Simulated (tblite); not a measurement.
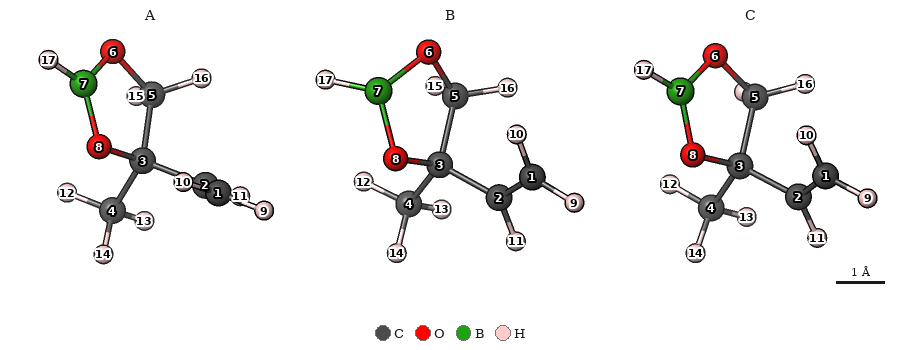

3 geometries from one relaxation of C$_{5}$H$_{9}$BO$_{2}$, in shuffled order. Style: ball-and-stick. Shown at a tilt.

Level of theory: GFN2-xTB geometry optimisation, gas phase in tblite. 

Q: Put them in the order of the run, from the start to the converged end.

A: B, C, A. They are steps 0, 61, 140, at +1.552 eV, +0.042 eV relative to the last. The atom that moves furthest after the best rigid fit is H10 (1.27 Å). By element the largest moves are H 1.27 Å, O 0.61 Å, C 0.46 Å, B 0.20 Å. Some distances before and after: B7–O8 1.461 → 1.353 Å, O6–B7 1.449 → 1.358 Å, C4–H14 1.121 → 1.087 Å, C1–C2 1.343 → 1.318 Å. Bond angles that change, for instance: C5–O6–B7 100.3° → 108.6°, C3–O8–B7 101.7° → 109.4°, O6–B7–H17 116.3° → 123.3°. Groups turn about C2–C3 by about 55°, C5–O6 by about 25°. After 140 geometry steps the energy has fallen by 1.552 eV. The run took 0.9 s on 1 thread of Arm Neoverse V1 (shared host).
